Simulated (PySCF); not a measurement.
## Single-point calculation, with input and output: LiH

LiH, computed with TPSS/cc-pVTZ, RKS (PySCF 2.14.0).

A bond length was changed on purpose from its optimised value.

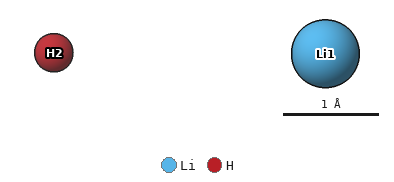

*The structure (ball-and-stick view, seen at a tilt; atoms are numbered from 1 in the order of the input). Sticks are drawn by distance; a stretched bond gets none, so the picture shows separate pieces.*

Input (run.py)
```python
from pyscf import gto, dft

system = gto.M(
    atom='''
Li     0.000000     0.000000    -2.412424
H      0.000000     0.000000     3.015436
''',
    spin=0,
    verbose=3,
    basis='cc-pvtz',
    max_memory=1860,
    unit='bohr',
)

mf = dft.RKS(system)
mf.xc = 'tpss'
mf.conv_tol = 1e-10
mf.grids.level = 5
mf.kernel()
if not mf.converged:
    mf = mf.newton().run(mf.mo_coeff, mf.mo_occ)

e_final = mf.e_tot
print('E(%s) = %.9f' % ('TPSS', e_final))
```

Hardware: 1 thread of Arm Neoverse V1, 24 GiB of memory available, shared host.

Run as:
```bash
OMP_NUM_THREADS=1 python run.py
```

Log
```
converged SCF energy = -8.02451973068937
E(TPSS) = -8.024519731
```

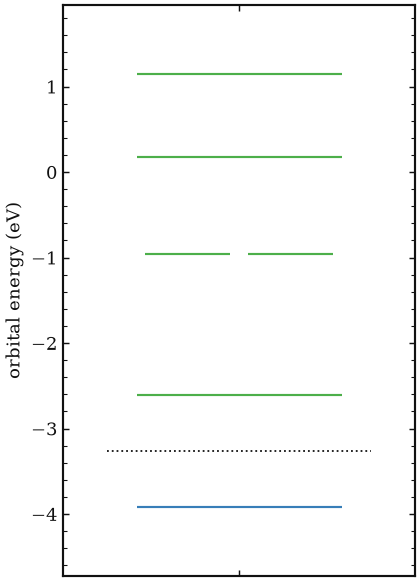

*Orbital energies near the frontier; the dotted line parts filled from empty levels, and levels within 0.02 eV of each other stand side by side.*

Highest filled −3.92 eV, lowest empty −2.61 eV, 1.31 eV apart.

Summary

```csv
quantity,value
outcome,converged
total energy,−8.024520 hartree
basis functions,44
HOMO,−3.92 eV
LUMO,−2.61 eV
dipole moment,7.85 D
wall time,4.2 s
peak memory,0.25 GiB
```
